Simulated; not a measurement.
# Si: the best doping with electrons

Si, cubic, space group Fd3̄m (No. 227); a = 5.444 Å, at 600 K. The bands were computed in the unnamed code with r²SCAN on 14 × 14 × 14 k-points. The curves assume rigid bands and one relaxation time τ for all carriers.

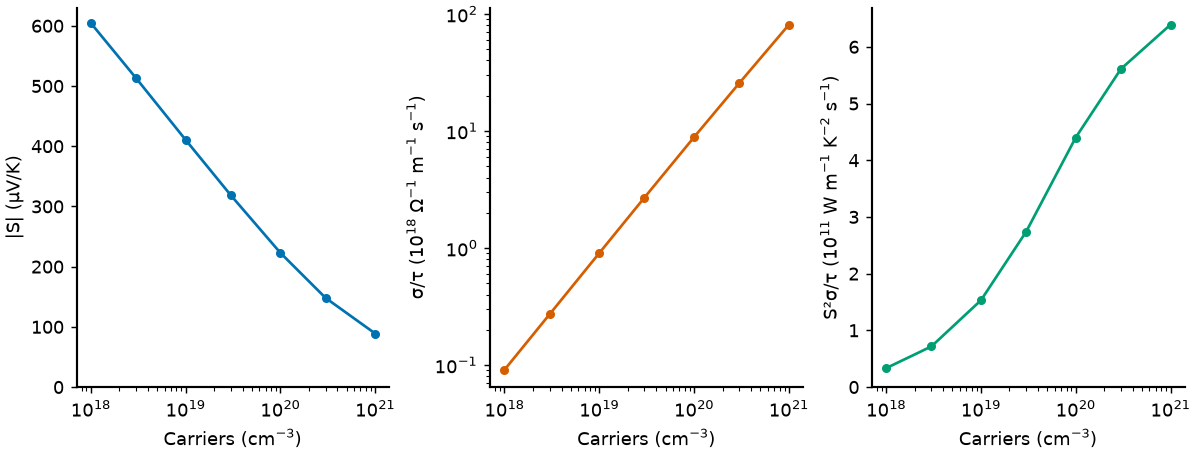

|S| falls with doping while the conductivity rises, so their combination S²σ has a best doping. Here S²σ/τ still rises at 10²¹ cm⁻³, the heaviest doping shown, where |S| is 89 µV/K. To turn this into a power factor one needs τ, which these bands don't give: with τ = 10 fs it would be 64 µW cm⁻¹ K⁻². Dopants may not dissolve in such amounts.

Wall times in the study that this comes from, which may hold more runs than are used here (unnamed code, r2SCAN, Si, 2 atoms, cutoff 500 eV), all on 4 threads of Arm Neoverse V1, shared host:

| run | k-mesh | dense mesh | runs | wall time |
| --- | --- | --- | --- | --- |
| SCF | 6×6×6 | – | 1 | 1.1 s |
| cell relaxation | 8×8×8 | – | 2 | 1.4 to 2.5 s each |
| SCF, dense-mesh levels and bands, from a saved state | 8×8×8 | 14×14×14 | 1 | 1.7 s |
| SCF and states at listed k-points, from a saved state | 8×8×8 | – | 3 | 0.88 to 1.5 s each |

Each time is that of one step. Some steps read the files of earlier runs, which need not all be listed here.
